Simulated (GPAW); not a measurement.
# Eigenchannels: C₂ chain between two Os chains

The transmission of a C₂ chain between two Os chains is taken apart here into eigenchannels, independent ways through the junction (PBE in GPAW, DZP basis). They are numbered by size at each energy, so that one number can stand for different waves at different energies. The atoms stand where they were built, without relaxation. Spin–orbit coupling is left out. Both spins are treated alike.

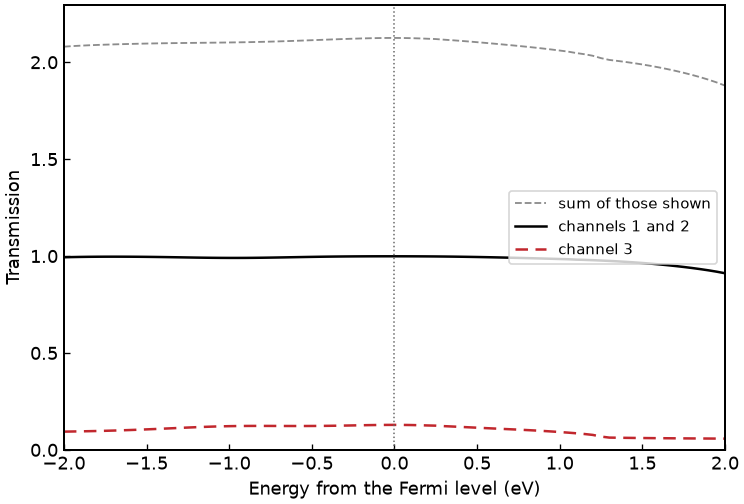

At the Fermi level channel 1, channel 2 and channel 3 pass 1.00, 1.00 and 0.13 of an electron wave for each spin. The leads are straight, evenly spaced chains, which a free chain of such atoms needn't be.

Unless a measurement is named, the values are calculated.

Run time: 5.2 min on 1 thread of Intel Xeon Platinum 8259CL at 2.50GHz (Skylake/Cascade Lake), shared host (GPAW, transmission, PBE, LCAO, Os7C, 16 atoms, k-mesh 1×1×3, basis dzp, transverse mesh 1×1).
